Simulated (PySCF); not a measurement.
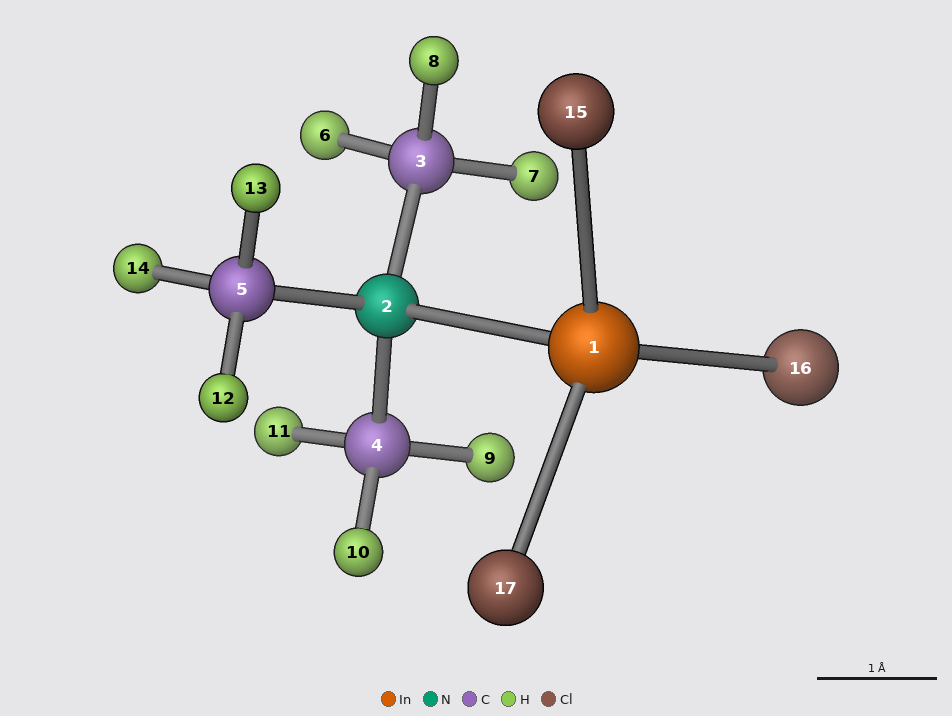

Numbered structure. The computed structure is the end point of a PBE0-D3(BJ)/def2-SVP optimisation. No frequency run is at hand to confirm it as a minimum.

**What is the geometry at N2?**

N2 has 4 neighbours (In1 at 2.28, C3 at 1.47, C4 at 1.47, C5 at 1.47 Å); the arrangement is tetrahedral.

**Describe the coordination of atom 4.**

C4 has 4 neighbours (N2 at 1.47, H9 at 1.10, H10 at 1.10, H11 at 1.10 Å); the arrangement is tetrahedral.

**What is the geometry at C3?**

C3 has 4 neighbours (N2 at 1.47, H6 at 1.10, H7 at 1.10, H8 at 1.10 Å); the arrangement is tetrahedral.

**How are the neighbours of atom 1 arranged?**

In1 has 4 neighbours (N2 at 2.28, Cl15 at 2.36, Cl16 at 2.35, Cl17 at 2.35 Å); the arrangement is tetrahedral.

**What is the dihedral angle Cl16–In1–N2–C4?**

60° in size, that is gauche.

Time and hardware: the PBE0-D3(BJ)/def2-SVP geometry optimisation behind this (17 atoms in its input) needed 3.5 min of wall time on one thread of Arm Neoverse V1, with a peak memory of 0.82 GiB. The host was shared with other jobs, which can slow a run.
